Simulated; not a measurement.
# GeW2: one candidate of a structure search, part 3 of 3

The task: take a trial cell of GeW2 to zero force and stress.

DFT PBE, scalar-relativistic, plane waves, PAW. The steps go on from the part before.

### 4 Final relaxation

The end of the coarse run is made exact in the group found at a tolerance of 0.06 Å and reduced to its primitive cell.

Contents of input.yaml:

```yaml
crystal:
  lattice:
    - [2.7900607322, 0.0, 0.0]
    - [-1.3950303661, 2.4162634722, 0.0]
    - [0.0, 0.0, 12.9942827031]
  atoms:
    - { symbol: Ge, position: [0.0, 0.0, 0.5] }
    - { symbol: W, position: [0.6666666667, 0.3333333333, 0.6691203979] }
    - { symbol: W, position: [0.6666666667, 0.3333333333, 0.3308796021] }
basis:
  ecutwfc: 420
kpoints:
  mp_grid: { grid: [18, 18, 4] }
hamiltonian:
  xc: pbe
scf:
  occupations: { method: gaussian, width: 0.1 }
output:
  forces: true
  stress: true
  eigenvalues: true
  write_density: true
  write_potential: true
  elf: true
  volumetric_format: npy
relax:
  adjacent_minimum: "off"
  f_tol: 0.01
  max_steps: 80
  cell: { stress_tol: 0.05 }
```

The run is started by

```bash
dft run input.yaml --threads 1 --pin off --max-ram 2560MiB --backend cpu --events-out ev --progress --plain --runs-dir out
```

Output, shortened:

```text
Warning: RAYON_NUM_THREADS=1 ignored (pool sized by the plan → 1); use --threads N
[...]
Pseudopotentials: kind: paw
Pseudopotential: Ge, paw, valence charge 14, recommended cutoff 420 eV (normal), Ge.paw
Pseudopotential: W, paw, valence charge 14, recommended cutoff 420 eV (normal), W.paw
Functional definition: PBE
[...]
Crystal: 3 atoms, lattice volume = 87.601 Å³
Basis set: ecut = 420 eV, 1723 PW (Γ), exchange–correlation on 40×40×180 points (8 copies of the dense FFT grid, shifted against one another)
[...]
WARN: The output density's exchange-correlation potential varies sharply where the density is thin. Do not read a vacuum level from v_tot or v_xc, or from such a field of the output density. On a cell that repeats whose density bears no net charge and no dipole along the vacuum's axis use [...]
[... band rows left out ...]
[...]
--- Relaxed structure (5 steps of the walk, 5 accepted, 1 SCFs on fresh bases) ---
  F+E_penalty+E_count = -25060.85930456 eV   max|allowed force component| = 2.997e-4 eV/Å   (the final SCF, on the basis selected at the relaxed cell)
  cell:  # Å, volume = 86.8969 Å³
    - [2.780201387654487, -8.696181218261051e-34, 0.0]
    - [-1.3901006938272435, 2.4077250293455337, 0.0]
    - [0.0, 0.0, 12.981388712742834]
  atoms:
    - { symbol: Ge, position: [-2.878355989888597e-17, 4.428163950365475e-34, 0.5] }
    - { symbol: W, position: [0.6666666666666666, 0.3333333333333333, 0.670796006267186] }
    - { symbol: W, position: [0.6666666666666666, 0.3333333333333333, 0.32920399373281406] }
```

Run time: 5.5 min. Hardware: 1 thread of Intel Xeon at 2.50GHz (Skylake/Cascade Lake), shared host; peak memory 0.53 GiB.

The steps of the relaxation:

```
step  energy from step 1 (eV/cell)  largest force component (eV/Å)  pressure (GPa)  volume (Å³)
   1                        0.0000                          0.0902           -0.20        87.60
   2                       -0.0018                          0.0210            0.45        86.51
   3                       -0.0031                          0.0143           -0.12        87.04
   4                       -0.0031                          0.0076            0.04        86.97
   5                       -0.0032                          0.0003            0.00        86.90
   6                       -0.0030                          0.0003            0.00        86.90
```

Step 1 is the start. Step 6 repeats the geometry before it on a plane-wave basis chosen anew for that cell, so its energy need not be comparable with the rows above.

|  | before | after | change |
| --- | --- | --- | --- |
| a (Å) | 2.790 | 2.780 | -0.4 % |
| b (Å) | 2.790 | 2.780 | -0.4 % |
| c (Å) | 12.994 | 12.981 | -0.1 % |
| volume (Å³/atom) | 29.20 | 28.97 | -0.8 % |
| shortest distance (Å) | 2.725 | 2.737 | +0.5 % |
| space group (0.01 Å) | P-6m2 | P-6m2 | same |

The run keeps the 12 symmetry operations of the start, so it could not have lowered the symmetry.

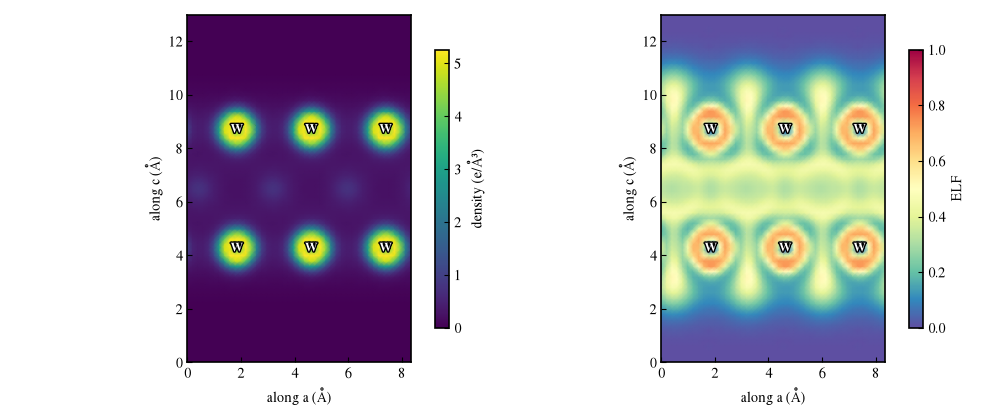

Density (left) and ELF (right) in a lattice plane of the grid's cell (edges 2.78 and 12.98 Å, at 0.333 of the third edge), which holds W. Only atoms in the plane are labelled. Both are smooth fields of the valence electrons: close to the nuclei they are not physical.

Outside the cores ELF peaks at 0.62 between the atoms, 1.7 Å from W; 0.62 outside the outer layer, 1.9 Å from W; 0.55 beside Ge, off the lines to its neighbours, 1.3 Å from Ge.

### 5 Variant: eigensolver.kind davidson

Contents of input.yaml:

```yaml
crystal:
  lattice:
    - [2.7802013877, 0.0, 0.0]
    - [-1.3901006938, 2.4077250293, 0.0]
    - [0.0, 0.0, 12.9813887127]
  atoms:
    - { symbol: Ge, position: [0.0, 0.0, 0.5] }
    - { symbol: W, position: [0.6666666667, 0.3333333333, 0.6707960063] }
    - { symbol: W, position: [0.6666666667, 0.3333333333, 0.3292039937] }
basis:
  ecutwfc: 420
kpoints:
  mp_grid: { grid: [18, 18, 4] }
hamiltonian:
  xc: pbe
scf:
  occupations: { method: gaussian, width: 0.1 }
  eigensolver: { kind: davidson }
output:
  forces: true
  eigenvalues: true
  stress: true
```

The run is started by

```bash
dft run input.yaml --threads 1 --pin off --max-ram 2560MiB --backend cpu --events-out ev --progress --plain --runs-dir out
```

Output, shortened:

```text
Warning: RAYON_NUM_THREADS=1 ignored (pool sized by the plan → 1); use --threads N
[...]
[... 4 set-up lines as earlier in the session ...]
[...]
Crystal: 3 atoms, lattice volume = 86.897 Å³
[...]
Fermi energy:    8.172808 eV
[...]
--- Forces (eV/Å), atoms counted from 1 ---
  atom   1  Ge    -0.00000000    -0.00000000     0.00000000
  atom   2  W      0.00000000     0.00000000     0.00033881
  atom   3  W      0.00000000     0.00000000    -0.00033881
[...]
--- Stress (GPa, compression-positive) ---
       -0.000307       0.000000       0.000000
        0.000000      -0.000307       0.000000
        0.000000       0.000000      -0.003289
  P = ⅓ Tr σ = -0.0013 GPa (-0.013 kbar)
--- Band table (eV; the first three rows and the last of 111) ---
[... band rows left out ...]
[...]
```

Wall time 62 s (1 thread of Intel Xeon at 2.50GHz (Skylake/Cascade Lake), shared host); peak memory 0.43 GiB.

| run | ending | energy change | pressure (GPa) | gap (eV) | force (eV/Å) | cycles | time |
| --- | --- | --- | --- | --- | --- | --- | --- |
| step 4 | converged | 0 | 0.0 | 0.00 | 0.00 | - | 5.5 min |
| variant | converged | 0.0 meV/atom | 0.0 | 0.00 | 0.00 | 7 | 62 s |

With the changed solver the energy agrees within 0.5 meV/atom.

### 6 Outcome

What follows sums up all 3 parts. Changes of volume or cell count from the first structure of part 1.

| quantity | value |
| --- | --- |
| symmetry at the end (tolerance 0.05 Å) | space group P-6m2 (No. 187) |
| conventional cell | a = 2.780 Å, b = 2.780 Å, c = 12.981 Å, α = 90.00°, β = 90.00°, γ = 120.00° |
| volume | 28.97 Å³/atom |
| energy over the elements | +1.26 eV/atom |
| gap on the mesh | none (metal) |

What this shows: The space group P-6m2 (No. 187) is kept, and the volume per atom grows by 21.0 % from the first guess. The formation energy is positive, so the separate elements lie lower. No finished test with a distortion of lower symmetry is shown, so the end may be a saddle point. The runs treat W without spin-orbit coupling. The cell holds empty space of several Å, a single layer or slab in vacuum, so volume, pressure and the long edge depend on that space. Where forces pass 15 eV/Å atoms stand far too close, the PAW spheres overlap strongly and those numbers are rough.
